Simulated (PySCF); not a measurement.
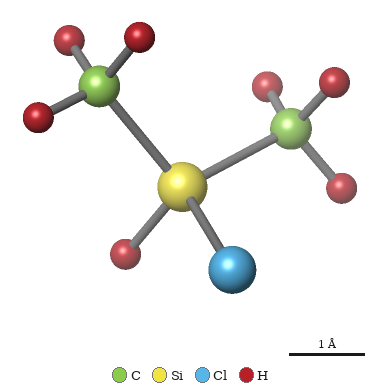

C₂H₇ClSi, before the relaxation. Style: ball-and-stick. Shown at a tilt.

The start comes from GFN2-xTB. Its atoms were then displaced at random by about 0.01 Å.

Computed with PBE0-D3(BJ)/def2-SVP geometry optimisation, gas phase in PySCF 2.14.0, density-fitted response routines.

```xyz
11

C    -1.5003   -0.1340    0.4968
Si    0.0377    0.6779   -0.2421
C     1.4121   -0.6063   -0.4053
Cl    0.7000    2.1630    1.0034
H    -1.9055   -0.9009   -0.1623
H    -2.3155    0.6300    0.6172
H    -1.3155   -0.5501    1.4677
H    -0.2275    1.3072   -1.5420
H     2.3409   -0.1507   -0.7655
H     1.6709   -1.0506    0.5761
H     1.1408   -1.4115   -1.0597
```

> Where does the relaxation end?

Over 6 geometry steps the energy falls by 0.086 eV. H8 moves most after the best rigid fit: 0.047 Å. By element the largest moves are H 0.047 Å, Si 0.037 Å, Cl 0.031 Å, C 0.027 Å. Near-neighbour distances that change, for instance: Si2–Cl4 2.048 → 2.086 Å, C1–H7 1.072 → 1.101 Å, Si2–H8 1.468 → 1.493 Å, C1–H6 1.124 → 1.100 Å. Among the angles between lasting bonds that change: H9–C3–H10 105.1° → 108.2°, C1–Si2–C3 109.5° → 112.2°, H5–C1–H6 105.9° → 108.2°. The run took 21 s on 1 thread of Arm Neoverse V1, with other jobs on the host.

History of the run:

```csv
step,"E − E(0), eV"
0,0.0000
1,-0.0423
2,-0.0760
3,-0.0832
4,-0.0856
5,-0.0861
6,-0.0862
```

The structure at the end:

```xyz
11

C    -1.5063   -0.1082    0.4901
Si    0.0420    0.6419   -0.2364
C     1.4240   -0.6052   -0.3889
Cl    0.6808    2.1774    1.0230
H    -1.9029   -0.8892   -0.1786
H    -2.2871    0.6541    0.6304
H    -1.2930   -0.5660    1.4684
H    -0.2484    1.2685   -1.5597
H     2.3426   -0.1311   -0.7655
H     1.6471   -1.0592    0.5888
H     1.1393   -1.4089   -1.0872
```
